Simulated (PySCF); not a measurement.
**Geometry relaxation, with input and output: GeCl**

- system: GeCl, multiplicity 2
- method: PBE0/def2-TZVP, UKS, dispersion D4 (PySCF 2.14.0)

Figures and captions count atoms from 1; the log counts them from 0 in places.

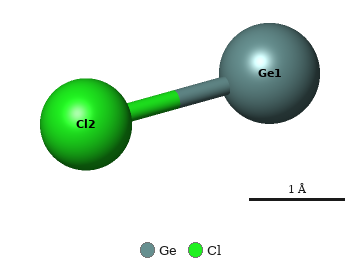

*The structure as given in the input (ball-and-stick view, seen at a tilt; atoms are numbered from 1 in the order of the input). Sticks mark near contacts.*

## Input (run.py)
```python
from pyscf import gto, dft
from pyscf.geomopt.geometric_solver import kernel as optimise

system = gto.M(
    atom=[
    ('Ge', (-0.437421, 0.074158, -0.823146)),
    ('Cl', (0.489095, 1.618206, 0.417042)),
],
    charge=0,
    verbose=3,
    max_memory=1860,
    spin=1,
    basis='def2-tzvp',
)

mf = dft.UKS(system, xc='pbe0')
mf = mf.density_fit(auxbasis='def2-universal-jkfit')
mf.disp = 'd4'
mf.conv_tol = 1e-09
mf.grids.level = 4
mf.max_cycle = 100
converged, mol_eq = optimise(mf, maxsteps=80)
print('converged:', converged)
print(mol_eq.tostring())

mf.reset(mol_eq)
system = mol_eq
mf.kernel()
e_tot = mf.e_tot
print(f'total energy: {e_tot:.8f} hartree')
```

Hardware: 1 thread of Arm Neoverse V1, 24 GiB of memory available, shared host.

Launched with:
```bash
OMP_NUM_THREADS=1 python run.py
```

## Output
```
[file] SyntaxWarning: invalid escape sequence '\W'
  S = {(paw_set(r)[0], bool(re.search(r"spin_orbit\W+true|paw_fr", str((r.get("files") or {}).get("input") or "")) or re.search("(?i)spin.orbit\W+(value\W+)?(true|yes)|value\W+spin-orbit", json.dumps(r.get("inputs"), default=str)))) for r in records}

#|     Arguments passed to driver run_optimizer():      |#
customengine              <pyscf.geomopt.geometric_solver.PySCFEngine object>
maxiter                   80
----------------------------------------------------------
Custom engine selected.
Bonds will be generated from interatomic distances less than 1.20 times sum of covalent radii
6 internal coordinates being used (instead of 6 Cartesians)
Internal coordinate system (atoms numbered from 1):
Distance 1-2
Translation-X 1-2
Translation-Y 1-2
Translation-Z 1-2
Rotation-A 1-2
Rotation-B 1-2
Rotation-C 1-2
<class 'geometric.internal.Distance'> : 1
<class 'geometric.internal.TranslationX'> : 1
<class 'geometric.internal.TranslationY'> : 1
<class 'geometric.internal.TranslationZ'> : 1
<class 'geometric.internal.RotationA'> : 1
<class 'geometric.internal.RotationB'> : 1
<class 'geometric.internal.RotationC'> : 1
> ===== Optimization Info: ====
> Job type: Energy minimization
> Maximum number of optimization cycles: 80
> Initial / maximum trust radius (Angstrom): 0.100 / 0.300
> Convergence Criteria:
> Will converge when all 5 criteria are reached:
>  |Delta-E| < 1.00e-06
>  RMS-Grad  < 3.00e-04
>  Max-Grad  < 4.50e-04
>  RMS-Disp  < 1.20e-03
>  Max-Disp  < 1.80e-03
> === End Optimization Info ===

Geometry optimization cycle 1
Cartesian coordinates (Angstrom)
 Atom        New coordinates             dX        dY        dZ
  Ge  -0.437421   0.074158  -0.823146    0.000000  0.000000  0.000000
  Cl   0.489095   1.618206   0.417042   -0.000000  0.000000 -0.000000

WARN: Mole.unit (angstrom) is changed to Bohr

WARN: HOMO -0.107706237893652 >= LUMO -0.107706237893651

converged SCF energy = -2536.80601732622  <S^2> = 0.7543627  2S+1 = 2.004358
--------------- DFUKS_Scanner gradients ---------------
         x                y                z
0 Ge    -0.0015283829    -0.0025462761    -0.0020485660
1 Cl     0.0015325734     0.0025530840     0.0020459160
----------------------------------------------
cycle 1: E = -2536.80601733  dE = -2536.81  norm(grad) = 0.00510577
Step    0 : Gradient = 3.610e-03/3.613e-03 (rms/max) Energy = -2536.8060173262
Hessian Eigenvalues: 5.00000e-02 5.00000e-02 5.00000e-02 ... 5.00000e-02 5.00000e-02 1.97263e-01

Geometry optimization cycle 2
Cartesian coordinates (Angstrom)
 Atom        New coordinates             dX        dY        dZ
  Ge  -0.435399   0.077508  -0.820385    0.002022  0.003350  0.002761
  Cl   0.486985   1.614712   0.414337   -0.002110 -0.003494 -0.002705
converged SCF energy = -2536.80605945648  <S^2> = 0.75436695  2S+1 = 2.0043622
--------------- DFUKS_Scanner gradients ---------------
         x                y                z
0 Ge    -0.0004089540    -0.0006803722    -0.0005496570
1 Cl     0.0004127325     0.0006873877     0.0005474908
----------------------------------------------
cycle 2: E = -2536.80605946  dE = -4.21303e-05  norm(grad) = 0.00136926
Step    1 : Displace = 4.843e-03/4.843e-03 (rms/max) Trust = 1.000e-01 (=) Grad = 9.682e-04/9.709e-04 (rms/max) E (change) = -2536.8060594565 (-4.213e-05) Quality = 1.275
Hessian Eigenvalues: 4.99966e-02 5.00000e-02 5.00000e-02 ... 5.00000e-02 5.00000e-02 1.44369e-01

Geometry optimization cycle 3
Cartesian coordinates (Angstrom)
 Atom        New coordinates             dX        dY        dZ
  Ge  -0.434684   0.078665  -0.819366    0.000716  0.001157  0.001018
  Cl   0.486160   1.613352   0.413381   -0.000825 -0.001359 -0.000956
converged SCF energy = -2536.80606264365  <S^2> = 0.7543687  2S+1 = 2.0043639
--------------- DFUKS_Scanner gradients ---------------
         x                y                z
0 Ge     0.0000125775     0.0000222752     0.0000148103
1 Cl    -0.0000089534    -0.0000152120    -0.0000168122
----------------------------------------------
cycle 3: E = -2536.80606264  dE = -3.18717e-06  norm(grad) = 3.83137e-05
Step    2 : Displace = 1.775e-03/1.775e-03 (rms/max) Trust = 1.414e-01 (+) Grad = 2.709e-05/2.956e-05 (rms/max) E (change) = -2536.8060626437 (-3.187e-06) Quality = 0.981
Hessian Eigenvalues: 4.99581e-02 5.00000e-02 5.00000e-02 ... 5.00000e-02 5.00000e-02 1.48430e-01

Geometry optimization cycle 4
Cartesian coordinates (Angstrom)
 Atom        New coordinates             dX        dY        dZ
  Ge  -0.434728   0.078563  -0.819387   -0.000044 -0.000102 -0.000020
  Cl   0.486130   1.613310   0.413442   -0.000030 -0.000042  0.000061
converged SCF energy = -2536.80606264565  <S^2> = 0.75436871  2S+1 = 2.0043639
--------------- DFUKS_Scanner gradients ---------------
         x                y                z
0 Ge     0.0000010187     0.0000029992    -0.0000007032
1 Cl     0.0000026108     0.0000040637    -0.0000013032
----------------------------------------------
cycle 4: E = -2536.80606265  dE = -1.99907e-09  norm(grad) = 5.96285e-06
```

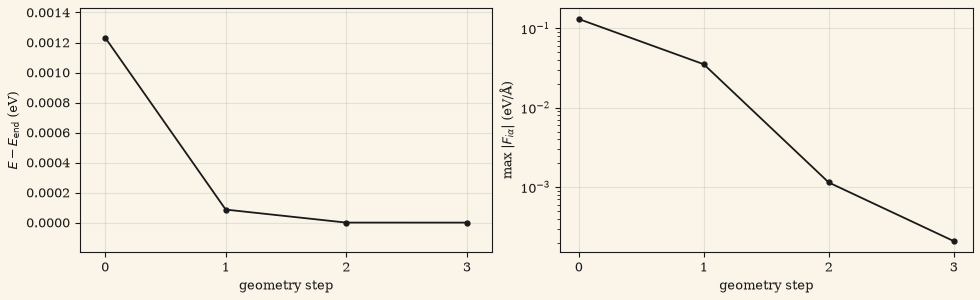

*Progress of the relaxation, step by step (steps are counted from 0).*

The energy falls by 0.001 eV in 3 geometry steps. The largest force component goes from 0.13 to 0.00021 eV/Å. The largest moves after the best rigid fit, 0.007 Å, are those of Ge1 and Cl2. By element the largest moves are Ge 0.007 Å, Cl 0.007 Å. Distances before and after: Ge1–Cl2 2.186 → 2.173 Å. (Atoms are counted from 1 in the order of the input.)

```
Step    3 : Displace = 4.723e-05/4.723e-05 (rms/max) Trust = 2.000e-01 (+) Grad = 4.216e-06/5.003e-06 (rms/max) E (change) = -2536.8060626457 (-1.999e-09) Quality = 0.652
Hessian Eigenvalues: 4.99581e-02 5.00000e-02 5.00000e-02 ... 5.00000e-02 5.00000e-02 1.48430e-01
Converged! =D

converged: True
Ge         -0.43472799        0.07856295       -0.81938676
Cl          0.48613009        1.61330991        0.41344232

WARN: HOMO -0.107503620808894 >= LUMO -0.107503620808895

converged SCF energy = -2536.80606264585  <S^2> = 0.75436858  2S+1 = 2.0043638
total energy: -2536.80606265 hartree
```

## Trajectory as extended XYZ (Å, eV, eV/Å), 4 frames, from step=0 to step=3
```
2
Properties=species:S:1:pos:R:3:forces:R:3 step=0 energy=-69030.00837
Ge   -0.4374    0.0742   -0.8231    0.0786   0.1309   0.1053
Cl    0.4891    1.6182    0.4170   -0.0788  -0.1313  -0.1052
2
Properties=species:S:1:pos:R:3:forces:R:3 step=1 energy=-69030.00952
Ge   -0.4354    0.0775   -0.8204    0.0210   0.0350   0.0283
Cl    0.4870    1.6147    0.4143   -0.0212  -0.0353  -0.0282
2
Properties=species:S:1:pos:R:3:forces:R:3 step=2 energy=-69030.00960
Ge   -0.4347    0.0787   -0.8194   -0.0006  -0.0011  -0.0008
Cl    0.4862    1.6134    0.4134    0.0005   0.0008   0.0009
2
Properties=species:S:1:pos:R:3:forces:R:3 step=3 energy=-69030.00960
Ge   -0.4347    0.0786   -0.8194   -0.0001  -0.0002   0.0000
Cl    0.4861    1.6133    0.4134   -0.0001  -0.0002   0.0001
```

## Summary

| quantity | value |
| --- | --- |
| outcome | converged |
| total energy | −2536.806063 hartree |
| dispersion energy | −0.001198 hartree |
| basis functions | 85 |
| ⟨S²⟩ | 0.754 |
| dipole moment | 1.64 D |
| wall time | 41 s |
| peak memory | 0.76 GiB |
